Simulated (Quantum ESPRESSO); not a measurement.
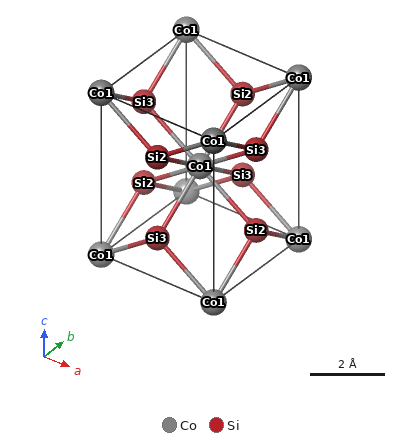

*The input geometry (ball-and-stick view of the cell 2 times as large as that of the calculation, set on its symmetry axes, seen at an oblique angle; atoms are numbered from 1 in the order of the input).*

Near neighbours in the crystal (not all of them lie inside the picture): Co has 8 Si at 2.34 Å; Si has 4 Co at 2.34 Å.

**Run report: CoSi₂, single-point calculation**

CoSi₂ (3 atoms in the cell), computed with Kohn-Sham DFT of a periodic cell, PBE, GBRV 1.5 PBE, no spin polarisation (Quantum ESPRESSO 7.5).

The structure was built on a prototype by a generator; it need not be a known phase.

Input
```
&CONTROL
  calculation = 'scf'
  prefix = 'pwscf'
  outdir = './tmp'
  pseudo_dir = './pseudo'
  tprnfor = .true.
  tstress = .true.
  disk_io = 'nowf'
/
&SYSTEM
  ibrav = 0
  nat = 3
  ntyp = 2
  ecutwfc = 56
  ecutrho = 448
  nbnd = 19
  occupations = 'smearing'
  smearing = 'mp'
  degauss = 0.00734986
/
&ELECTRONS
  conv_thr = 6d-10
  electron_maxstep = 120
  mixing_beta = 0.5
/
ATOMIC_SPECIES
Co    58.9332 co_pbe_v1.2.uspp.F.UPF
Si    28.0850 si_pbe_v1.uspp.F.UPF
CELL_PARAMETERS angstrom
   0.0000000000    2.7253234300    2.6717807300
   2.7253234300    0.0000000000    2.6717807300
   2.7253234300    2.7253234300    0.0000000000
ATOMIC_POSITIONS crystal
Co     0.0000000000    0.0000000000    0.0000000000
Si     0.2500000000    0.2500000000    0.2500000000
Si     0.7500000000    0.7500000000    0.7500000000
K_POINTS automatic
16 16 16 0 0 0
```

Run on 1 thread of Intel Xeon @ 2.90GHz (Ice Lake), 128 GiB of memory available, shared host.

Launched with:
```bash
OMP_NUM_THREADS=1 pw.x -in pw.in > pw.out
```

Log
```
This program is part of the open-source Quantum ESPRESSO suite
     for quantum simulation of materials; please cite
         "P. Giannozzi et al., J. Phys.:Condens. Matter 21 395502 (2009);
         "P. Giannozzi et al., J. Phys.:Condens. Matter 29 465901 (2017);
         "P. Giannozzi et al., J. Chem. Phys. 152 154105 (2020);
          URL
     in publications or presentations arising from this work. More details at

     Message from routine setup:
     using ibrav=0 with symmetry is DISCOURAGED, use correct ibrav instead

     G-vector sticks info
     --------------------
     sticks:   dense  smooth     PW     G-vecs:    dense   smooth      PW
     Sum        1625     809    253                42951    15129    2629

     Using Slab Decomposition

     bravais-lattice index     =            0
     lattice parameter (alat)  =       7.2122  a.u.
     unit-cell volume          =     267.8326 (a.u.)^3
     number of atoms/cell      =            3
     number of atomic types    =            2
     number of electrons       =        25.00
     number of Kohn-Sham states=           19
     kinetic-energy cutoff     =      56.0000  Ry
     charge density cutoff     =     448.0000  Ry
     scf convergence threshold =      6.0E-10
     mixing beta               =       0.5000
     number of iterations used =            8  plain     mixing
     Exchange-correlation= SLA  PW   PBE  PBE
                           (   1   4   3   4   0   0   0)

     celldm(1)=   7.212171  celldm(2)=   0.000000  celldm(3)=   0.000000
     celldm(4)=   0.000000  celldm(5)=   0.000000  celldm(6)=   0.000000

     crystal axes: (cart. coord. in units of alat)
               a(1) = (   0.000000   0.714087   0.700057 )
               a(2) = (   0.714087   0.000000   0.700057 )
               a(3) = (   0.714087   0.714087   0.000000 )

     reciprocal axes: (cart. coord. in units 2 pi/alat)
               b(1) = ( -0.700195  0.700195  0.714227 )
               b(2) = (  0.700195 -0.700195  0.714227 )
               b(3) = (  0.700195  0.700195 -0.714227 )

     PseudoPot. # 1 for Co read from file:
     co_pbe_v1.2.uspp.F.UPF
     Pseudo is Ultrasoft + core correction, Zval = 17.0
     Generated by new atomic code, or converted to UPF format
     Using radial grid of  863 points,  6 beta functions with:
                l(1) =   0
                l(2) =   0
                l(3) =   1
                l(4) =   1
                l(5) =   2
                l(6) =   2
     Q(r) pseudized with  8 coefficients,  rinner =    1.200   1.200   1.200
                                                       1.200   1.200

     PseudoPot. # 2 for Si read from file:
     si_pbe_v1.uspp.F.UPF
     Pseudo is Ultrasoft + core correction, Zval =  4.0
     Generated by new atomic code, or converted to UPF format
     Using radial grid of  899 points,  6 beta functions with:
                l(1) =   0
                l(2) =   0
                l(3) =   1
                l(4) =   1
                l(5) =   2
                l(6) =   2
     Q(r) pseudized with  8 coefficients,  rinner =    0.900   0.900   0.900
                                                       0.900   0.900

     atomic species   valence    mass     pseudopotential
     Co               17.00    58.93320     Co( 1.00)
     Si                4.00    28.08500     Si( 1.00)

     16 Sym. Ops., with inversion, found

   Cartesian axes

     site n.     atom                  positions (alat units)
         1        Co     tau(   1) = (   0.0000000   0.0000000   0.0000000  )
         2        Si     tau(   2) = (   0.3570433   0.3570433   0.3500287  )
         3        Si     tau(   3) = (   1.0711299   1.0711299   1.0500861  )

     number of k points=   349  Methfessel-Paxton smearing, width (Ry)=  0.0073

     Number of k-points >= 100: set verbosity='high' to print them.

     Dense  grid:    42951 G-vectors     FFT dimensions: (  50,  50,  50)

     Smooth grid:    15129 G-vectors     FFT dimensions: (  36,  36,  36)

     Check: negative core charge=   -0.000010

     Initial potential from superposition of free atoms

     starting charge      23.9987, renormalised to      25.0000
     Starting wfcs are   21 randomized atomic wfcs

     Self-consistent Calculation

     iteration #  1     ecut=    56.00 Ry     beta= 0.50
     Davidson diagonalization with overlap
     ethr =  1.00E-02,  avg # of iterations =  4.3

     total energy              =    -307.44077604 Ry
     estimated scf accuracy    <      17.00371797 Ry

     iteration #  2     ecut=    56.00 Ry     beta= 0.50
     Davidson diagonalization with overlap
     ethr =  1.00E-02,  avg # of iterations =  3.0

     total energy              =    -317.19745615 Ry
     estimated scf accuracy    <      35.02536679 Ry

     iteration #  3     ecut=    56.00 Ry     beta= 0.50
     Davidson diagonalization with overlap
     ethr =  1.00E-02,  avg # of iterations =  2.0

     total energy              =    -317.70706020 Ry
     estimated scf accuracy    <       7.67871171 Ry

     iteration #  4     ecut=    56.00 Ry     beta= 0.50
     Davidson diagonalization with overlap
     ethr =  1.00E-02,  avg # of iterations =  1.8

     total energy              =    -317.96766992 Ry
     estimated scf accuracy    <       1.69703379 Ry

     iteration #  5     ecut=    56.00 Ry     beta= 0.50
     Davidson diagonalization with overlap
     ethr =  6.79E-03,  avg # of iterations =  1.0

     total energy              =    -317.51290619 Ry
     estimated scf accuracy    <       1.10970145 Ry

     iteration #  6     ecut=    56.00 Ry     beta= 0.50
     Davidson diagonalization with overlap
     ethr =  4.44E-03,  avg # of iterations =  1.8

     total energy              =    -317.86339400 Ry
     estimated scf accuracy    <       1.02611197 Ry

     iteration #  7     ecut=    56.00 Ry     beta= 0.50
     Davidson diagonalization with overlap
     ethr =  4.10E-03,  avg # of iterations =  1.0

     total energy              =    -317.84628611 Ry
     estimated scf accuracy    <       0.89857661 Ry

     iteration #  8     ecut=    56.00 Ry     beta= 0.50
     Davidson diagonalization with overlap
     ethr =  3.59E-03,  avg # of iterations =  1.0

     total energy              =    -317.78553456 Ry
     estimated scf accuracy    <       0.71027286 Ry

     iteration #  9     ecut=    56.00 Ry     beta= 0.50
     Davidson diagonalization with overlap
     ethr =  2.84E-03,  avg # of iterations =  1.0

     total energy              =    -317.76244654 Ry
     estimated scf accuracy    <       0.19369178 Ry

     iteration # 10     ecut=    56.00 Ry     beta= 0.50
     Davidson diagonalization with overlap
     ethr =  7.75E-04,  avg # of iterations =  1.2

     total energy              =    -317.78133921 Ry
     estimated scf accuracy    <       0.00264669 Ry

     iteration # 11     ecut=    56.00 Ry     beta= 0.50
     Davidson diagonalization with overlap
     ethr =  1.06E-05,  avg # of iterations =  3.3

     total energy              =    -317.78167598 Ry
     estimated scf accuracy    <       0.00217786 Ry

     iteration # 12     ecut=    56.00 Ry     beta= 0.50
     Davidson diagonalization with overlap
     ethr =  8.71E-06,  avg # of iterations =  1.0

     total energy              =    -317.78158578 Ry
     estimated scf accuracy    <       0.00244015 Ry

     iteration # 13     ecut=    56.00 Ry     beta= 0.50
     Davidson diagonalization with overlap
     ethr =  8.71E-06,  avg # of iterations =  1.0

     total energy              =    -317.78152430 Ry
     estimated scf accuracy    <       0.00137753 Ry

     iteration # 14     ecut=    56.00 Ry     beta= 0.50
     Davidson diagonalization with overlap
     ethr =  5.51E-06,  avg # of iterations =  2.1

     total energy              =    -317.78146173 Ry
     estimated scf accuracy    <       0.00125530 Ry

     iteration # 15     ecut=    56.00 Ry     beta= 0.50
     Davidson diagonalization with overlap
     ethr =  5.02E-06,  avg # of iterations =  1.0

     total energy              =    -317.78137978 Ry
     estimated scf accuracy    <       0.00034763 Ry

     iteration # 16     ecut=    56.00 Ry     beta= 0.50
     Davidson diagonalization with overlap
     ethr =  1.39E-06,  avg # of iterations =  1.1

     total energy              =    -317.78136262 Ry
     estimated scf accuracy    <       0.00009556 Ry

     iteration # 17     ecut=    56.00 Ry     beta= 0.50
     Davidson diagonalization with overlap
     ethr =  3.82E-07,  avg # of iterations =  1.1

     total energy              =    -317.78136463 Ry
     estimated scf accuracy    <       0.00001081 Ry

     iteration # 18     ecut=    56.00 Ry     beta= 0.50
     Davidson diagonalization with overlap
     ethr =  4.32E-08,  avg # of iterations =  2.0

     total energy              =    -317.78136506 Ry
     estimated scf accuracy    <       0.00000310 Ry

     iteration # 19     ecut=    56.00 Ry     beta= 0.50
     Davidson diagonalization with overlap
     ethr =  1.24E-08,  avg # of iterations =  1.1

     total energy              =    -317.78136550 Ry
     estimated scf accuracy    <       0.00000008 Ry

     iteration # 20     ecut=    56.00 Ry     beta= 0.50
     Davidson diagonalization with overlap
     ethr =  3.30E-10,  avg # of iterations =  3.8

     total energy              =    -317.78136552 Ry
     estimated scf accuracy    <       0.00000001 Ry

     iteration # 21     ecut=    56.00 Ry     beta= 0.50
     Davidson diagonalization with overlap
     ethr =  4.04E-11,  avg # of iterations =  2.4

     total energy              =    -317.78136552 Ry
     estimated scf accuracy    <          6.2E-09 Ry

     iteration # 22     ecut=    56.00 Ry     beta= 0.50
     Davidson diagonalization with overlap
     ethr =  2.49E-11,  avg # of iterations =  1.0

     total energy              =    -317.78136552 Ry
     estimated scf accuracy    <          1.9E-09 Ry

     iteration # 23     ecut=    56.00 Ry     beta= 0.50
     Davidson diagonalization with overlap
     ethr =  7.46E-12,  avg # of iterations =  2.0

     End of self-consistent calculation

     Number of k-points >= 100: set verbosity='high' to print the bands.

     the Fermi energy is    12.2547 ev

!    total energy              =    -317.78136552 Ry
     estimated scf accuracy    <          1.4E-10 Ry
     smearing contrib. (-TS)   =       0.00001520 Ry
     internal energy E=F+TS    =    -317.78138072 Ry

     The total energy is F=E-TS. E is the sum of the following terms:
     one-electron contribution =    -240.77441013 Ry
     hartree contribution      =     133.05255138 Ry
     xc contribution           =     -41.49551940 Ry
     ewald contribution        =    -168.56400257 Ry

     convergence has been achieved in  23 iterations

     Forces acting on atoms (cartesian axes, Ry/au):

     atom    1 type  1   force =     0.00000000   -0.00000000   -0.00000000
     atom    2 type  2   force =    -0.00000000    0.00000000    0.00000000
     atom    3 type  2   force =    -0.00000000    0.00000000   -0.00000000

     Total force =     0.000000     Total SCF correction =     0.000000

     Computing stress (Cartesian axis) and pressure

          total   stress  (Ry/bohr**3)                   (kbar)     P=      -51.91
  -0.00038987   0.00000000  -0.00000000          -57.35        0.00       -0.00
   0.00000000  -0.00038987   0.00000000            0.00      -57.35        0.00
  -0.00000000   0.00000000  -0.00027895           -0.00        0.00      -41.03

=------------------------------------------------------------------------------=
   JOB DONE.
=------------------------------------------------------------------------------=
```

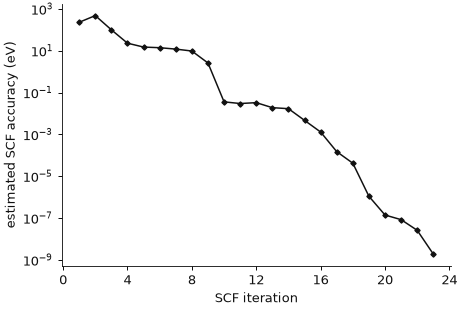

*Convergence of the self-consistent field: estimated SCF accuracy against the iteration.*

The field takes 23 iterations in all.

Results in brief

- outcome: converged
- space group (tolerance 0.01 Å): I4/mmm (139)
- electrons treated: 25
- free energy: −4323.6357 eV
- Fermi energy: 12.255 eV
- gap on the k-point mesh: none (metallic)
- pressure: −5.19 GPa
- largest force (length of the vector): under 0.001 eV/Å
- wall time: 8.4 min
- peak memory: 0.38 GiB

Notes

The run has no spin polarisation, so a magnetic state may lie lower. The cell is under a tension of 5.2 GPa at this level, so it is not at its equilibrium volume.
